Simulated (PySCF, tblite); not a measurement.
**C₇H₁₃GeN: geometry, infrared bands and NMR shifts**

Wanted: the infrared bands and NMR shifts of C₇H₁₃GeN (`C=C[C@@H]1C[NH][Ge@H]([CH]=C)[CH2]1`), by calculation.

The runs use tblite 0.8.0 and PySCF 2.14.0, with density-fitted response routines of our own; the level of theory stands in each step. All values are computed, except where a source is named. Atoms count from 0, in the outputs and in this text.

### Step 1. Starting geometry

22 atoms, charge 0, multiplicity 1; geometry from: force field or distance geometry start.

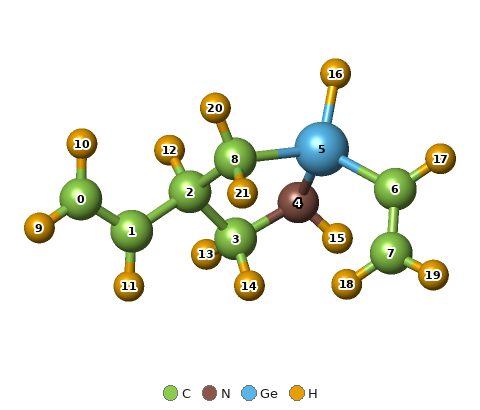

As it starts; carbon green, nitrogen brown, germanium blue, hydrogen amber, atoms numbered; sticks join atoms by distance.

### Step 2. Optimising the geometry with GFN2-xTB

Job settings and geometry (Å):

```
{"job": {"kind": "relax", "xc": "GFN2-xTB", "basis": "xTB"}, "charge": 0, "multiplicity": 1}
C      3.303200     0.685000    -0.640500
C      2.311700    -0.211000    -0.764200
C      1.181400    -0.269100     0.232700
C      0.291200    -1.512700     0.002800
N     -0.927900    -1.445000     0.833500
Ge    -1.387100     0.355300     0.819800
C     -2.831800     0.709500    -0.396900
C     -2.759300     0.328300    -1.663400
C      0.291900     0.975300     0.126400
H      4.108200     0.695600    -1.348400
H      3.284600     1.418100     0.160600
H      2.364900    -0.943100    -1.561000
H      1.585800    -0.320300     1.270000
H      0.865500    -2.432100     0.291700
H      0.016100    -1.596700    -1.064300
H     -1.691700    -1.965200     0.349500
H     -1.651800     0.871500     2.262700
H     -3.715200     1.217800    -0.028400
H     -1.891300    -0.190100    -2.042600
H     -3.586500     0.530100    -2.334400
H      0.682500     1.824000     0.738000
H      0.145100     1.294200    -0.930500
```

The run is started by

```sh
OMP_NUM_THREADS=1 python probes_run.py task.json out
```

One launch serves the whole session: the jobs run in the order shown.

Standard output:

```text
step      E/eV     max force
  0    -717.46044    1.590
  1    -717.56730    1.257
  2    -717.61616    0.665
  3    -717.64749    0.424
  4    -717.68078    0.412
  5    -717.69778    0.346
  6    -717.72171    0.432
  7    -717.73942    0.355
  8    -717.75389    0.336
  9    -717.76302    0.311
 10    -717.77007    0.226
 11    -717.77582    0.249
 12    -717.78154    0.254
 13    -717.78616    0.169
 14    -717.78940    0.114
 15    -717.79156    0.111
 16    -717.79344    0.123
 17    -717.79537    0.122
 18    -717.79730    0.117
 19    -717.79913    0.110
 20    -717.80088    0.101
 21    -717.80247    0.094
 22    -717.80387    0.092
 23    -717.80511    0.089
 24    -717.80623    0.093
 25    -717.80737    0.085
 26    -717.80866    0.099
 27    -717.81026    0.140
 28    -717.81215    0.160
 29    -717.81401    0.121
 30    -717.81525    0.067
 31    -717.81603    0.057
 32    -717.81667    0.063
 33    -717.81729    0.057
 34    -717.81781    0.050
 35    -717.81819    0.045
 36    -717.81851    0.049
 37    -717.81888    0.050
 38    -717.81927    0.049
 39    -717.81961    0.042
 40    -717.81989    0.036
 41    -717.82019    0.042
 42    -717.82057    0.048
 43    -717.82101    0.059
 44    -717.82148    0.061
 45    -717.82199    0.066
 46    -717.82260    0.067
 47    -717.82334    0.067
 48    -717.82422    0.065
 49    -717.82527    0.108
 50    -717.82662    0.137
 51    -717.82844    0.136
 52    -717.83066    0.107
 53    -717.83273    0.101
 54    -717.83436    0.117
 55    -717.83589    0.123
 56    -717.83750    0.096
 57    -717.83927    0.114
 58    -717.84093    0.154
 59    -717.84313    0.094
 60    -717.84548    0.081
 61    -717.84702    0.087
 62    -717.84887    0.096
 63    -717.85060    0.104
 64    -717.85249    0.110
 65    -717.85363    0.077
 66    -717.85397    0.093
 67    -717.85470    0.058
 68    -717.85526    0.062
 69    -717.85636    0.059
 70    -717.85728    0.072
 71    -717.85817    0.061
 72    -717.85886    0.056
 73    -717.85976    0.066
 74    -717.86050    0.060
 75    -717.86131    0.058
 76    -717.86196    0.055
 77    -717.86263    0.058
 78    -717.86336    0.055
 79    -717.86416    0.071
 80    -717.86499    0.076
 81    -717.86591    0.101
 82    -717.86691    0.106
 83    -717.86784    0.085
 84    -717.86850    0.075
 85    -717.86916    0.051
 86    -717.86973    0.046
 87    -717.87017    0.038
 88    -717.87051    0.031
 89    -717.87082    0.039
 90    -717.87114    0.045
 91    -717.87149    0.054
 92    -717.87181    0.049
 93    -717.87207    0.037
 94    -717.87233    0.038
 95    -717.87266    0.042
 96    -717.87310    0.046
 97    -717.87359    0.055
 98    -717.87406    0.060
 99    -717.87451    0.043
100    -717.87493    0.040
101    -717.87528    0.064
102    -717.87553    0.039
103    -717.87574    0.037
104    -717.87592    0.032
105    -717.87606    0.022
106    -717.87625    0.032
107    -717.87639    0.031
108    -717.87653    0.025
109    -717.87667    0.030
110    -717.87683    0.028
111    -717.87702    0.036
112    -717.87724    0.036
113    -717.87742    0.028
114    -717.87755    0.031
115    -717.87767    0.029
116    -717.87780    0.038
117    -717.87799    0.044
118    -717.87819    0.046
119    -717.87835    0.023
120    -717.87847    0.021
121    -717.87854    0.021
122    -717.87861    0.017
123    -717.87867    0.016
124    -717.87873    0.016
125    -717.87878    0.015
126    -717.87883    0.014
127    -717.87886    0.012
128    -717.87890    0.012
129    -717.87894    0.014
130    -717.87898    0.017
131    -717.87903    0.018
132    -717.87911    0.024
133    -717.87921    0.025
134    -717.87934    0.023
135    -717.87948    0.028
136    -717.87959    0.030
137    -717.87968    0.025
138    -717.87976    0.019
139    -717.87983    0.019
140    -717.87989    0.020
141    -717.87994    0.019
142    -717.87999    0.017
143    -717.88004    0.014
144    -717.88009    0.022
145    -717.88014    0.031
146    -717.88020    0.034
147    -717.88027    0.028
148    -717.88038    0.030
149    -717.88052    0.028
150    -717.88069    0.025
151    -717.88081    0.023
152    -717.88088    0.016
153    -717.88092    0.016
154    -717.88095    0.026
155    -717.88100    0.017
156    -717.88104    0.011
157    -717.88109    0.009
```

Along the way: (not every step is listed)

```
step  energy from step 0 (eV)  largest force (eV/Å)
   0                   0.0000                1.5897
   1                  -0.1069                1.2573
   2                  -0.1557                0.6655
   3                  -0.1870                0.4242
   4                  -0.2203                0.4119
   5                  -0.2373                0.3456
   6                  -0.2613                0.4319
   7                  -0.2790                0.3554
   8                  -0.2935                0.3365
  22                  -0.3434                0.0917
  36                  -0.3581                0.0489
  50                  -0.3662                0.1367
  64                  -0.3921                0.1095
  78                  -0.4029                0.0549
  92                  -0.4114                0.0489
 106                  -0.4158                0.0321
 120                  -0.4180                0.0214
 134                  -0.4189                0.0233
 148                  -0.4199                0.0302
 152                  -0.4204                0.0165
 153                  -0.4205                0.0162
 154                  -0.4205                0.0264
 155                  -0.4206                0.0171
 156                  -0.4206                0.0108
 157                  -0.4207                0.0095
```

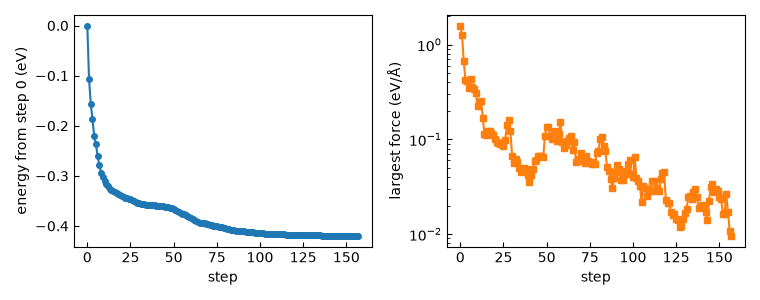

Energy and force, step by step.

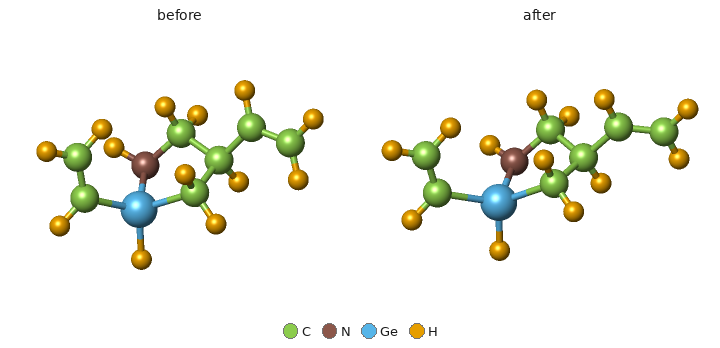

Before and after, at one scale.

Distances of close pairs at the start and the end, largest changes first:

| bond | before (Å) | after (Å) | change (Å) |
| --- | --- | --- | --- |
| Ge5–C8 | 1.919 | 1.985 | +0.066 |
| Ge5–C6 | 1.922 | 1.977 | +0.055 |
| Ge5–H16 | 1.555 | 1.518 | -0.037 |
| N4–H15 | 1.043 | 1.009 | -0.034 |
| C8–H20 | 1.117 | 1.088 | -0.029 |
| C3–H13 | 1.122 | 1.095 | -0.027 |
| N4–Ge5 | 1.858 | 1.836 | -0.022 |
| C0–C1 | 1.342 | 1.320 | -0.022 |

The end geometry stands in the next job.

### Step 3. Vibrational analysis with GFN2-xTB

Job settings and geometry (Å):

```
{"job": {"kind": "ir", "xc": "GFN2-xTB", "basis": "xTB"}, "charge": 0, "multiplicity": 1}
C      3.642968     0.208067    -0.335565
C      2.402592     0.007214    -0.739246
C      1.214261    -0.057653     0.163033
C      0.464260    -1.386148     0.013935
N     -0.759663    -1.277261     0.794658
Ge    -1.462385     0.414547     0.678698
C     -3.119299     0.595492    -0.384261
C     -3.186860     0.360993    -1.683322
C      0.224509     1.073668    -0.134592
H      4.468809     0.257691    -1.025094
H      3.883848     0.333988     0.707436
H      2.185081    -0.113981    -1.793677
H      1.532187     0.023740     1.206381
H      1.075838    -2.206677     0.403814
H      0.277519    -1.583841    -1.051779
H     -1.344319    -2.094126     0.696014
H     -1.756380     0.855128     2.101434
H     -4.012587     0.881148     0.154434
H     -2.314329     0.075603    -2.251809
H     -4.105564     0.443118    -2.245360
H      0.586909     2.024248     0.251119
H      0.092194     1.184427    -1.213059
```

Standard output:

```text
mode    cm-1     km/mol
  1      21.5      0.08
  2      45.4      0.21
  3      56.4      0.01
  4     107.3      0.87
  5     133.4      1.30
  6     182.8      2.51
  7     256.2      0.94
  8     288.5      9.76
  9     301.6     14.84
 10     324.6      4.55
 11     429.6     36.30
 12     467.3     76.26
 13     469.2     15.11
 14     511.5      6.39
 15     525.2     34.85
 16     579.5    114.24
 17     613.3     52.95
 18     679.8     23.90
 19     689.0     87.34
 20     691.7     58.56
 21     774.0     68.78
 22     885.5      4.16
 23     895.8     12.94
 24     912.2     12.81
 25     955.5      1.72
 26     986.2      5.92
 27     993.4      4.70
 28    1022.4      0.71
 29    1023.2     33.43
 30    1057.5      4.22
 31    1096.8     45.28
 32    1104.5     21.03
 33    1137.7      1.14
 34    1185.2      3.59
 35    1199.7     30.28
 36    1208.8      4.25
 37    1239.1      8.37
 38    1271.8      4.23
 39    1302.3      5.73
 40    1312.1      1.06
 41    1347.3      4.01
 42    1402.8      1.06
 43    1419.4      3.58
 44    1459.1      0.86
 45    1503.4      2.51
 46    1654.2      1.15
 47    1715.7     13.92
 48    1875.4    486.59
 49    2843.1     70.58
 50    2928.0     76.73
 51    2945.1      1.98
 52    2951.0     81.32
 53    2997.3     33.00
 54    3035.1     34.73
 55    3041.9     47.32
 56    3061.1     34.58
 57    3079.4     60.05
 58    3097.5     24.32
 59    3122.1     58.80
 60    3425.8      7.22
```

The strongest bands and the atoms that carry them (share of the mass-weighted mode):

```
cm⁻¹  km/mol                        atoms
 467    76.3            N4 31 %, H15 17 %
 580   114.2                     H16 75 %
 689    87.3  H16 57 %, N4 21 %, H15 12 %
 774    68.8  H20 30 %, C8 28 %, H21 22 %
1875   486.6                     H16 98 %
2843    70.6                     H14 89 %
2928    76.7                     H13 88 %
2951    81.3           H21 53 %, H12 38 %
```

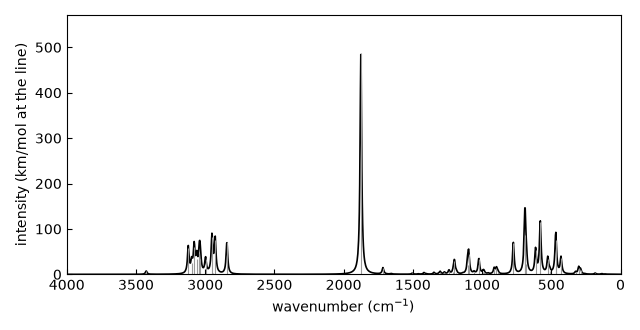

The infrared spectrum from these modes, unscaled. Lines are broadened to a width of 14 cm⁻¹ (Lorentzian).

### Step 4. Shielding tensors: PBE0/pcSseg-1

Same as in step 3 but for these lines:

```diff
@@ -1,2 +1,2 @@
-{"job": {"kind": "ir", "xc": "GFN2-xTB", "basis": "xTB"}, "charge": 0, "multiplicity": 1}
+{"job": {"kind": "nmr", "xc": "PBE0", "basis": "pcSseg-1"}, "charge": 0, "multiplicity": 1}
 C      3.642968     0.208067    -0.335565
```

Method: GIAO PBE0/pcSseg-1 NMR shielding, non-relativistic, gas phase.

Standard output:

```text
coarse grid: 80936 points
cycle   1  E = -2405.2433661134  dE =  3.774e-01  |g| = 9.937e-01  |ddm| = 4.336e+00
cycle   2  E = -2405.1861711426  dE =  5.719e-02  |g| = 1.098e+00  |ddm| = 1.302e+00
cycle   3  E = -2405.3528566050  dE = -1.667e-01  |g| = 1.400e-01  |ddm| = 8.486e-01
cycle   4  E = -2405.3560339430  dE = -3.177e-03  |g| = 6.749e-02  |ddm| = 1.665e-01
cycle   5  E = -2405.3570215878  dE = -9.876e-04  |g| = 1.022e-02  |ddm| = 6.408e-02
cycle   6  E = -2405.3570428370  dE = -2.125e-05  |g| = 4.134e-03  |ddm| = 1.085e-02
cycle   7  E = -2405.3570468143  dE = -3.977e-06  |g| = 1.270e-03  |ddm| = 4.345e-03
final grid: 172328 points
cycle   8  E = -2405.3570664209  dE =  5.543e-07  |g| = 2.088e-03  |ddm| = 4.403e-03
cycle   9  E = -2405.3570641942  dE =  2.227e-06  |g| = 3.643e-03  |ddm| = 4.905e-03
cycle  10  E = -2405.3570675184  dE = -3.324e-06  |g| = 2.060e-04  |ddm| = 2.980e-03
cycle  11  E = -2405.3570675276  dE = -9.213e-09  |g| = 4.120e-05  |ddm| = 2.186e-04
cycle  12  E = -2405.3570675279  dE = -3.006e-10  |g| = 8.450e-06  |ddm| = 3.998e-05
converged SCF energy = -2405.3570675279

GIAO shielding tensors (ppm)
atom      isotropic    diamagn.    paramagn.     s11        s22        s33       span
  0 C       65.923     251.930    -186.006    -46.429     86.161    158.038    204.467
  1 C       35.349     254.722    -219.373    -87.434     49.790    143.689    231.123
  2 C      136.984     247.889    -110.905    120.649    130.763    159.542     38.893
  3 C      128.491     246.874    -118.383    106.349    124.997    154.128     47.779
  4 N      230.446     325.123     -94.677    189.817    226.661    274.861     85.044
  5 Ge    1344.077    2756.728   -1412.651   1294.224   1319.661   1418.346    124.123
  6 C       38.134     261.724    -223.590    -80.037     30.405    164.034    244.071
  7 C       45.859     255.170    -209.312    -78.246     51.263    164.559    242.805
  8 C      163.689     252.539     -88.850    143.414    160.207    187.445     44.032
  9 H       26.456      27.448      -0.992     23.204     25.192     30.972      7.768
 10 H       26.223      31.155      -4.933     22.349     25.209     31.110      8.760
 11 H       25.718      31.357      -5.640     22.624     24.630     29.900      7.276
 12 H       29.325      34.472      -5.147     25.694     26.822     35.461      9.767
 13 H       28.389      30.857      -2.468     23.240     27.441     34.486     11.245
 14 H       28.898      32.898      -4.000     23.987     27.406     35.303     11.316
 15 H       31.624      33.570      -1.947     22.197     28.982     43.693     21.496
 16 H       26.448      30.058      -3.610     19.161     21.212     38.970     19.809
 17 H       24.879      29.678      -4.798     22.915     23.882     27.841      4.926
 18 H       25.571      34.361      -8.790     21.693     23.787     31.233      9.540
 19 H       25.183      26.784      -1.601     22.383     24.254     28.912      6.528
 20 H       30.327      32.198      -1.871     25.603     28.061     37.317     11.714
 21 H       30.870      33.466      -2.596     25.770     29.900     36.939     11.168
```

Run time: 95 s. Hardware: 1 thread of Arm Neoverse N1, shared host; peak memory 1.1 GiB.

Shifts follow as δ = σ(reference) − σ, with reference shieldings (ppm) from runs at the same level and on the same kind of geometry: 1H TMS 31.72, 13C TMS 186.9, 15N NH3 267.7, 73Ge GeMe4 1331. The references are single molecules in the gas phase, so shifts against H2O, NH3, PH3, H3PO4 or CFCl3 are not on the usual liquid scales and can be off by tens of ppm.

```
atoms                                                     environment  σ (ppm)  δ (ppm)
   C1                                                       alkene CH     35.3    151.6
   C6                                                       alkene CH     38.1    148.8
   C7                                            terminal =CH2 carbon     45.9    141.1
   C0                                            terminal =CH2 carbon     65.9    121.0
   C3                                             sp3 CH2 bonded to N    128.5     58.4
   C2                                                  allylic sp3 CH    137.0     49.9
   C8                                            sp3 CH2 bonded to Ge    163.7     23.2
  H17                                        hydrogen on an alkene CH    24.88     6.84
  H19                              hydrogen on a terminal =CH2 carbon    25.18     6.53
  H18                              hydrogen on a terminal =CH2 carbon    25.57     6.15
  H11                                        hydrogen on an alkene CH    25.72     6.00
  H10                              hydrogen on a terminal =CH2 carbon    26.22     5.49
  H16  hydrogen on a germanium bonded to 2 C, N, in a 5-membered ring    26.45     5.27
   H9                              hydrogen on a terminal =CH2 carbon    26.46     5.26
  H13                              hydrogen on an sp3 CH2 bonded to N    28.39     3.33
  H14                              hydrogen on an sp3 CH2 bonded to N    28.90     2.82
  H12                                   hydrogen on an allylic sp3 CH    29.33     2.39
  H20                             hydrogen on an sp3 CH2 bonded to Ge    30.33     1.39
  H21                             hydrogen on an sp3 CH2 bonded to Ge    30.87     0.85
  H15    hydrogen on a nitrogen bonded to C, Ge, in a 5-membered ring    31.62     0.09
   N4               nitrogen bonded to C, Ge, H, in a 5-membered ring    230.4     37.3
  Ge5             germanium bonded to 2 C, N, H, in a 5-membered ring     1344      -13
```

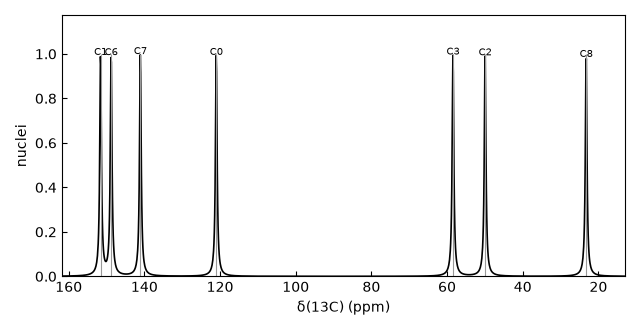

13C lines at the computed shifts, without couplings. Lines are broadened to a width of 0.51 ppm (Lorentzian).

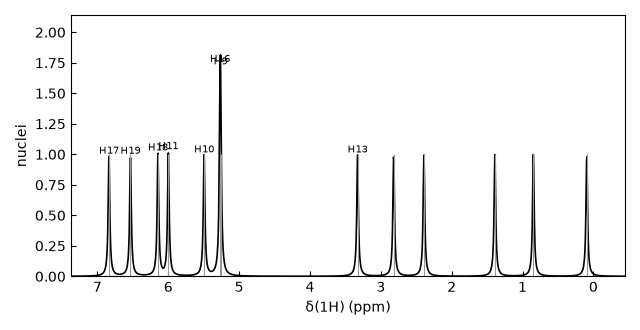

1H lines at the computed shifts, without couplings. Lines are broadened to a width of 0.03 ppm (Lorentzian).

Charges from the same density, by scheme (e):

```
atoms  Mulliken    IAO  Hirshfeld  ESP fit
   C0     -0.13  -0.33      -0.11    -0.38
   C1     -0.14  -0.13      -0.04    -0.32
   C2     -0.33  -0.10      -0.03     0.30
   C3      0.09  -0.14      -0.03    -0.06
   N4     -0.71  -0.65      -0.26    -0.76
  Ge5      0.88   0.86       0.40     0.47
   C6     -0.52  -0.40      -0.14    -0.17
   C7     -0.13  -0.28      -0.09    -0.43
   C8     -0.41  -0.50      -0.15    -0.45
```

IAO charges:

C0 -0.33; C1 -0.13; C2 -0.10; C3 -0.14; N4 -0.65; Ge5 0.86; C6 -0.40; C7 -0.28; C8 -0.50; H9 0.15; H10 0.14; H11 0.14; H12 0.14; H13 0.14; H14 0.10; H15 0.25; H16 -0.11; H17 0.15; H18 0.14; H19 0.15; H20 0.15; H21 0.14

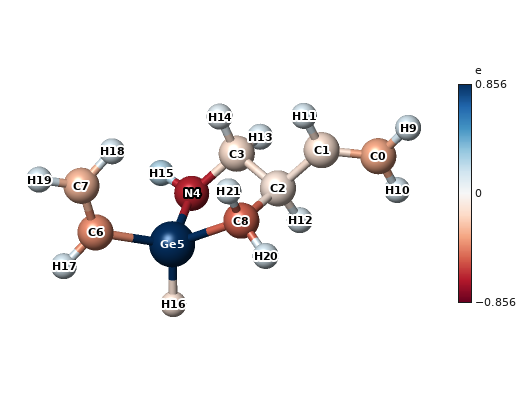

IAO charges, as colours on the atoms.

Mayer bond orders: C0–C1 1.99, C1–C2 0.99, C2–C3 0.99, C3–N4 0.97, N4–Ge5 0.90, Ge5–C6 0.84, C6–C7 1.95, Ge5–C8 0.95, C8–C2 0.97.

Ring of atoms C2, C3, N4, Ge5, C8: NICS(0) -6.7, NICS(1) -3.4, NICS(1)zz -2.5 ppm (means of both faces).

### Step 5. Results

| quantity | value |
| --- | --- |
| strongest single infrared mode (GFN2-xTB) | 1875 cm⁻¹, 487 km/mol |
| zero-point energy (GFN2-xTB) | 111.3 kcal/mol |
| 13C shifts against TMS (PBE0/pcSseg-1) | 151.6, 148.8, 141.1, 121.0, 58.4, 49.9, 23.2 ppm |
| 1H shifts against TMS (PBE0/pcSseg-1) | 6.84, 6.53, 6.15, 6.00, 5.49, 5.27, 5.26, 3.33, 2.82, 2.39, 1.39, 0.85, 0.09 ppm |
| 15N shifts against NH3 (PBE0/pcSseg-1) | 37.3 ppm |
| 73Ge shifts against GeMe4 (PBE0/pcSseg-1) | -13 ppm |

In words: The optimisation took 157 steps and gained 0.421 eV; among the close pairs (by a distance rule), Ge5–C8 changed most, from 1.919 to 1.985 Å. No mode is imaginary among the 60: a minimum at this level. The strongest single mode, at 1875 cm⁻¹, moves mainly H16. Unscaled tight-binding wavenumbers are off by several per cent, some by more. Its intensities can rank the bands wrongly. Spin-orbit coupling is left out, which matters for shieldings and couplings at and beside the heavy atoms.
